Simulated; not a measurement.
**Si₃H₈: geometry relaxation**

The run: geometry relaxation of Si₃H₈. Method and program: HF/3-21G, RHF.

The geometry comes from this level: PBE0-D4/def2-TZVP. Figures and captions count atoms from 1; the log counts them from 0 in places.

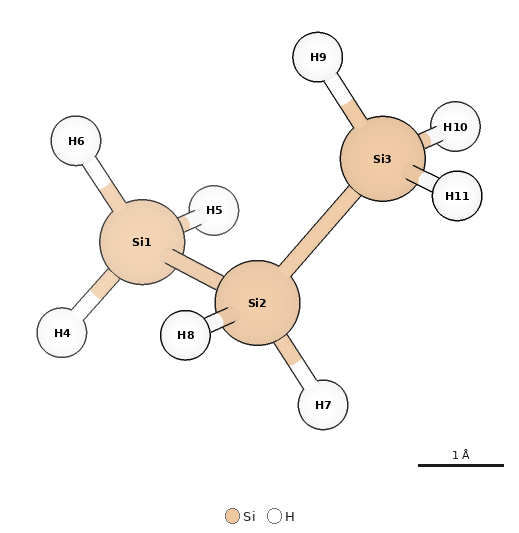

**Figure 1.** The starting structure (ball-and-stick view, seen at a tilt; atoms are numbered from 1 in the order of the input).

**Input**
```yaml
crystal:
  periodic: [false, false, false]
  atoms:
    - {symbol: Si, position_ang: [-1.292570, 1.366730, -0.525270]}
    - {symbol: Si, position_ang: [-0.462570, -0.807300, -0.296320]}
    - {symbol: Si, position_ang: [1.631930, -0.774400, 0.742750]}
    - {symbol: H, position_ang: [-2.625850, 1.367720, -1.185120]}
    - {symbol: H, position_ang: [-0.354030, 2.180440, -1.344070]}
    - {symbol: H, position_ang: [-1.422540, 2.000090, 0.814640]}
    - {symbol: H, position_ang: [-0.343400, -1.440160, -1.640160]}
    - {symbol: H, position_ang: [-1.410380, -1.620800, 0.516390]}
    - {symbol: H, position_ang: [1.515950, -0.154940, 2.090430]}
    - {symbol: H, position_ang: [2.583820, 0.031780, -0.068050]}
    - {symbol: H, position_ang: [2.179610, -2.149160, 0.894770]}
basis:
  gaussian:
    orbitals: 3-21G.json
hamiltonian:
  xc: hf
relax:
  f_tol: 0.002
output: {orbitals: {seedname: orbitals}}
```

Run on 1 thread of Arm Neoverse V1, 24 GiB of memory available, shared host.

Launch command:
```bash
dft run input.yaml --threads 1 --pin off --max-ram 3480MiB --events-out events.jsonl --progress --plain --runs-dir runs
```

**The program's output**
```
The last accepted step is kept in runs//last_step.txt (removed where the run ends without a failure and the disk answers)
Functional definition: HF
  name "HF"
  exchange = exact_x
  correlation = 0
629 factors; integrals over basis functions are off by at most 2.8e-4 eV
mean field evaluation 1: about -23586.0787 eV, gradient 1.1e1 eV
mean field evaluation 2: about -23586.0799 eV, gradient 1.1e1 eV
mean field evaluation 4: about -23586.7958 eV, gradient 3.8e-1 eV
mean field evaluation 8: about -23586.7964 eV, gradient 2.6e-5 eV
mean field -23586.79640801 eV, -866.7987802894 hartree, gradient 2.8e-5 eV, S^2 0.000000; 0 other end points of the search recorded, 0 dependent functions left out
the calculation of the forces begins
reference -23586.79640801 eV, -866.7987802894 hartree; 25, 25 occupied and 30, 30 virtual orbitals, 629 factors
relax step   1: F+E_penalty+E_count = -23586.79640801 eV  Δ(F+E_penalty+E_count) = +0.000e0 eV  max|allowed force component| = 4.347e-1 eV/Å  Δτ_max = 0.0000 Å  (24 SCF iters, accepted)
these checks for a lower state are left out or cut short: starts, cluster_reference, orbital_swaps, neighbouring_geometries, increment
629 factors; integrals over basis functions are off by at most 2.8e-4 eV
mean field -23586.81576407 eV, -866.7994916118 hartree, gradient 7.4e-5 eV, S^2 0.000000; 0 other end points of the search recorded, 0 dependent functions left out
the calculation of the forces begins
reference -23586.81576407 eV, -866.7994916118 hartree; 25, 25 occupied and 30, 30 virtual orbitals, 629 factors
relax step   2: F+E_penalty+E_count = -23586.81576407 eV  Δ(F+E_penalty+E_count) = -1.936e-2 eV  max|allowed force component| = 1.092e-1 eV/Å  Δτ_max = 0.0393 Å  (19 SCF iters, accepted)
these checks for a lower state are left out or cut short: starts, cluster_reference, orbital_swaps, neighbouring_geometries, increment
629 factors; integrals over basis functions are off by at most 2.8e-4 eV
mean field evaluation 16: about -23586.8147 eV, gradient 3.3e-3 eV
mean field -23586.81581943 eV, -866.7994936461 hartree, gradient 7.9e-5 eV, S^2 0.000000; 0 other end points of the search recorded, 0 dependent functions left out
the calculation of the forces begins
reference -23586.81581943 eV, -866.7994936461 hartree; 25, 25 occupied and 30, 30 virtual orbitals, 629 factors
relax step   3: F+E_penalty+E_count = -23586.81581943 eV  Δ(F+E_penalty+E_count) = -5.536e-5 eV  max|allowed force component| = 7.466e-2 eV/Å  Δτ_max = 0.0330 Å  (19 SCF iters, accepted)
these checks for a lower state are left out or cut short: starts, cluster_reference, orbital_swaps, neighbouring_geometries, increment
629 factors; integrals over basis functions are off by at most 2.8e-4 eV
mean field -23586.81717310 eV, -866.7995433926 hartree, gradient 8.3e-5 eV, S^2 0.000000; 0 other end points of the search recorded, 0 dependent functions left out
the calculation of the forces begins
reference -23586.81717310 eV, -866.7995433926 hartree; 25, 25 occupied and 30, 30 virtual orbitals, 629 factors
relax step   4: F+E_penalty+E_count = -23586.81717310 eV  Δ(F+E_penalty+E_count) = -1.354e-3 eV  max|allowed force component| = 5.959e-3 eV/Å  Δτ_max = 0.0152 Å  (19 SCF iters, accepted)
these checks for a lower state are left out or cut short: starts, cluster_reference, orbital_swaps, neighbouring_geometries, increment
629 factors; integrals over basis functions are off by at most 2.8e-4 eV
mean field -23586.81718388 eV, -866.7995437888 hartree, gradient 2.0e-5 eV, S^2 0.000000; 0 other end points of the search recorded, 0 dependent functions left out
the calculation of the forces begins
reference -23586.81718388 eV, -866.7995437888 hartree; 25, 25 occupied and 30, 30 virtual orbitals, 629 factors
relax step   5: F+E_penalty+E_count = -23586.81718388 eV  Δ(F+E_penalty+E_count) = -1.078e-5 eV  max|allowed force component| = 2.521e-3 eV/Å  Δτ_max = 0.0008 Å  (14 SCF iters, accepted)
these checks for a lower state are left out or cut short: starts, cluster_reference, orbital_swaps, neighbouring_geometries, increment
629 factors; integrals over basis functions are off by at most 2.8e-4 eV
mean field evaluation 32: about -23586.8172 eV, gradient 1.5e-5 eV
mean field -23586.81718626 eV, -866.7995438763 hartree, gradient 1.5e-5 eV, S^2 0.000000; 0 other end points of the search recorded, 0 dependent functions left out
the calculation of the forces begins
reference -23586.81718626 eV, -866.7995438763 hartree; 25, 25 occupied and 30, 30 virtual orbitals, 629 factors
relax step   6: F+E_penalty+E_count = -23586.81718626 eV  Δ(F+E_penalty+E_count) = -2.380e-6 eV  max|allowed force component| = 3.652e-4 eV/Å  Δτ_max = 0.0014 Å  (14 SCF iters, accepted)
```

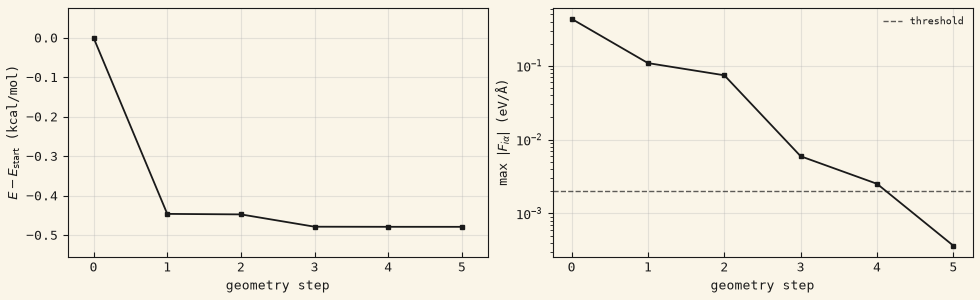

**Figure 2.** Progress of the relaxation, step by step (the first geometry is step 0 here and step 1 in the log).

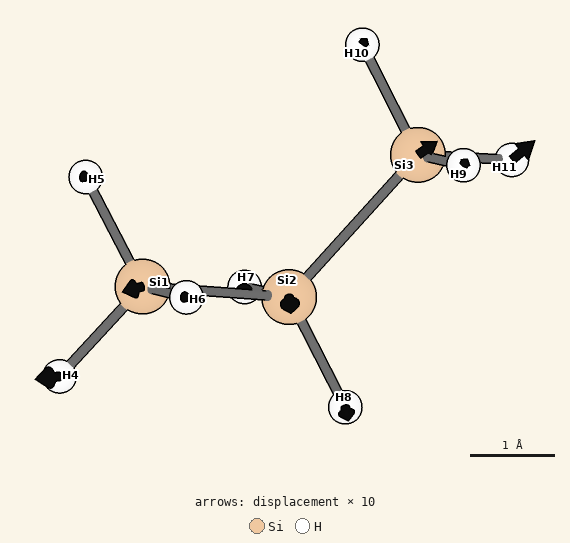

**Figure 3.** The starting structure with the displacements as black arrows, magnified 10 times (ball-and-stick view, seen at a tilt). The two geometries are laid on each other by the best rigid fit. Over 5 geometry steps the energy falls by 0.48 kcal/mol. Largest force component: 0.43 eV/Å at the start, 0.00036 eV/Å at the end. The largest moves after the best rigid fit, 0.038 Å, are those of H4 and H11. Largest moves by element: H 0.038 Å, Si 0.030 Å. Distances before and after: Si1–Si2 2.338 → 2.383 Å. (Atoms are counted from 1 in the order of the input.)

```
629 factors; integrals over basis functions are off by at most 2.8e-4 eV
mean field -23586.81718626 eV, -866.7995438763 hartree, gradient 1.5e-5 eV, S^2 0.000000; 1 other end points of the search recorded, 0 dependent functions left out
the calculation of the forces begins
reference -23586.81718626 eV, -866.7995438763 hartree; 25, 25 occupied and 30, 30 virtual orbitals, 629 factors
Total energy: -23586.81718626 eV, -866.7995438763 hartree
Atom 0 at    -1.311045     1.388930    -0.532359 Å, force    -0.000014    -0.000105     0.000024 eV/Å
Atom 1 at    -0.476707    -0.832185    -0.305743 Å, force     0.000045     0.000048    -0.000023 eV/Å
Atom 2 at     1.657397    -0.784287     0.754508 Å, force    -0.000092    -0.000043    -0.000025 eV/Å
Atom 3 at    -2.644700     1.399570    -1.191289 Å, force    -0.000071     0.000365     0.000009 eV/Å
Atom 4 at    -0.356544     2.190629    -1.344959 Å, force     0.000125    -0.000156     0.000046 eV/Å
Atom 5 at    -1.425245     2.009665     0.815142 Å, force     0.000126    -0.000181     0.000073 eV/Å
Atom 6 at    -0.351280    -1.457509    -1.651229 Å, force     0.000013    -0.000054    -0.000135 eV/Å
Atom 7 at    -1.422608    -1.639206     0.513451 Å, force    -0.000076    -0.000088     0.000041 eV/Å
Atom 8 at     1.524683    -0.152560     2.095187 Å, force    -0.000183     0.000118    -0.000101 eV/Å
Atom 9 at     2.593540     0.032402    -0.064499 Å, force    -0.000167     0.000018    -0.000130 eV/Å
Atom 10 at     2.212479    -2.155449     0.911780 Å, force     0.000295     0.000077     0.000221 eV/Å
Dipole moment:    -0.005321    -0.009290    -0.003415 e Å
```

**Trajectory as extended XYZ (Å, eV, eV/Å), 6 frames, from step=1 to step=6**
```
11
Properties=species:S:1:pos:R:3:forces:R:3 step=1 energy=-23586.79641
Si   -1.2926    1.3667   -0.5253   -0.2130   0.4242  -0.0698
Si   -0.4626   -0.8073   -0.2963   -0.2491  -0.4347  -0.1596
Si    1.6319   -0.7744    0.7428    0.4297  -0.0460   0.2087
H    -2.6258    1.3677   -1.1851   -0.0125  -0.0064  -0.0067
H    -0.3540    2.1804   -1.3441    0.0252   0.0007   0.0044
H    -1.4225    2.0001    0.8146    0.0189  -0.0004   0.0175
H    -0.3434   -1.4402   -1.6402    0.0115   0.0167   0.0020
H    -1.4104   -1.6208    0.5164    0.0074   0.0161   0.0099
H     1.5159   -0.1549    2.0904   -0.0122   0.0223   0.0039
H     2.5838    0.0318   -0.0680   -0.0057   0.0232  -0.0090
H     2.1796   -2.1492    0.8948   -0.0001  -0.0156  -0.0013
11
Properties=species:S:1:pos:R:3:forces:R:3 step=2 energy=-23586.81576
Si   -1.3218    1.3898   -0.5378    0.0301   0.0819   0.0215
Si   -0.4672   -0.8155   -0.2994   -0.0626  -0.1092  -0.0401
Si    1.6625   -0.7951    0.7561    0.0538   0.0645   0.0322
H    -2.6555    1.3894   -1.1979    0.0126  -0.0165   0.0049
H    -0.3722    2.1974   -1.3510   -0.0097  -0.0004  -0.0050
H    -1.4402    2.0171    0.8068   -0.0098  -0.0006  -0.0046
H    -0.3428   -1.4424   -1.6451   -0.0062  -0.0034   0.0083
H    -1.4139   -1.6236    0.5194    0.0031  -0.0020  -0.0103
H     1.5372   -0.1664    2.0994    0.0035  -0.0102   0.0010
H     2.6047    0.0201   -0.0582    0.0037  -0.0103   0.0007
H     2.2092   -2.1708    0.9077   -0.0185   0.0062  -0.0085
11
Properties=species:S:1:pos:R:3:forces:R:3 step=3 energy=-23586.81582
Si   -1.3040    1.3904   -0.5289   -0.0393  -0.0519  -0.0236
Si   -0.4822   -0.8416   -0.3091    0.0428   0.0747   0.0273
Si    1.6557   -0.7765    0.7543   -0.0258  -0.0617  -0.0180
H    -2.6374    1.3982   -1.1880   -0.0080   0.0213  -0.0021
H    -0.3514    2.1934   -1.3425    0.0084  -0.0143   0.0039
H    -1.4203    2.0126    0.8178    0.0091  -0.0141   0.0024
H    -0.3590   -1.4695   -1.6538    0.0137   0.0200   0.0023
H    -1.4286   -1.6508    0.5078    0.0087   0.0192   0.0120
H     1.5248   -0.1467    2.0962   -0.0147   0.0034  -0.0079
H     2.5937    0.0391   -0.0638   -0.0154   0.0031  -0.0065
H     2.2087   -2.1486    0.9099    0.0204   0.0004   0.0102
11
Properties=species:S:1:pos:R:3:forces:R:3 step=4 energy=-23586.81717
Si   -1.3117    1.3898   -0.5327    0.0019  -0.0060   0.0008
Si   -0.4762   -0.8312   -0.3052   -0.0026  -0.0048  -0.0021
Si    1.6584   -0.7846    0.7550   -0.0057  -0.0003  -0.0027
H    -2.6453    1.3989   -1.1919    0.0010   0.0009   0.0006
H    -0.3574    2.1911   -1.3461   -0.0018   0.0009   0.0034
H    -1.4268    2.0102    0.8150    0.0015   0.0016  -0.0033
H    -0.3511   -1.4570   -1.6508    0.0000   0.0024   0.0043
H    -1.4223   -1.6385    0.5140    0.0032   0.0031  -0.0022
H     1.5253   -0.1541    2.0963    0.0027   0.0007  -0.0028
H     2.5945    0.0318   -0.0645   -0.0006   0.0000   0.0038
H     2.2124   -2.1564    0.9111    0.0003   0.0014   0.0004
11
Properties=species:S:1:pos:R:3:forces:R:3 step=5 energy=-23586.81718
Si   -1.3113    1.3892   -0.5326   -0.0005   0.0005  -0.0002
Si   -0.4765   -0.8317   -0.3055   -0.0014  -0.0025  -0.0010
Si    1.6577   -0.7845    0.7546    0.0006  -0.0003   0.0003
H    -2.6449    1.3990   -1.1916    0.0002   0.0002   0.0001
H    -0.3572    2.1911   -1.3454    0.0002  -0.0005   0.0004
H    -1.4261    2.0103    0.8147    0.0005  -0.0006  -0.0001
H    -0.3512   -1.4573   -1.6510   -0.0001   0.0012   0.0021
H    -1.4225   -1.6388    0.5138    0.0016   0.0014  -0.0012
H     1.5254   -0.1535    2.0957   -0.0005   0.0002  -0.0006
H     2.5941    0.0322   -0.0640   -0.0007   0.0001  -0.0001
H     2.2124   -2.1559    0.9111    0.0001   0.0003   0.0001
11
Properties=species:S:1:pos:R:3:forces:R:3 step=6 energy=-23586.81719
Si   -1.3110    1.3889   -0.5324    0.0000  -0.0001   0.0000
Si   -0.4767   -0.8322   -0.3057    0.0000   0.0000   0.0000
Si    1.6574   -0.7843    0.7545   -0.0001   0.0000   0.0000
H    -2.6447    1.3996   -1.1913   -0.0001   0.0004   0.0000
H    -0.3565    2.1906   -1.3450    0.0001  -0.0002   0.0000
H    -1.4252    2.0097    0.8151    0.0001  -0.0002   0.0001
H    -0.3513   -1.4575   -1.6512    0.0000  -0.0001  -0.0001
H    -1.4226   -1.6392    0.5135   -0.0001  -0.0001   0.0000
H     1.5247   -0.1526    2.0952   -0.0002   0.0001  -0.0001
H     2.5935    0.0324   -0.0645   -0.0002   0.0000  -0.0001
H     2.2125   -2.1554    0.9118    0.0003   0.0001   0.0002
```

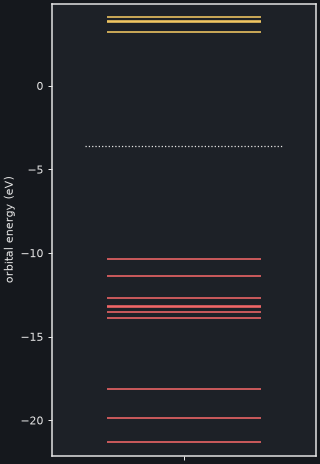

**Figure 4.** Orbital energies near the frontier; the dotted line parts filled from empty levels, and levels within 0.02 eV of each other stand side by side. Highest filled −10.36 eV, lowest empty 3.18 eV, 13.54 eV apart.

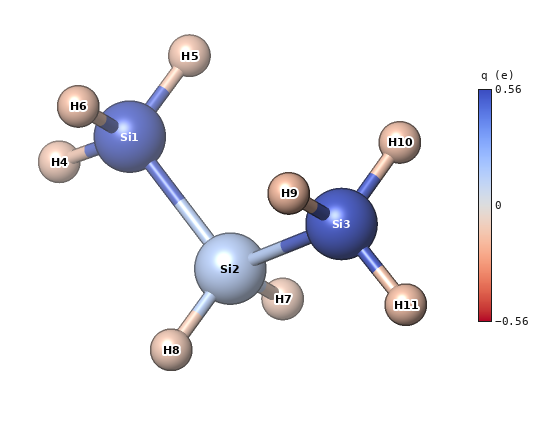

**Figure 5.** Mulliken charges, as the colour of each atom (ball-and-stick view, seen at a tilt; atoms are numbered from 1 in the order of the input). By element: Si +0.16 to +0.53 and H −0.16 to −0.13 e.

**Results in brief**

| quantity | value |
| --- | --- |
| outcome | converged |
| total energy | −866.799544 hartree |
| basis functions | 55 |
| largest force | 0.000 eV/Å |
| SCF solution under orbital rotations | stable |
| HOMO | −10.36 eV |
| LUMO | 3.18 eV |
| dipole moment | 0.05 D |
| wall time | 3.9 s |
| peak memory | 0.1 GiB |
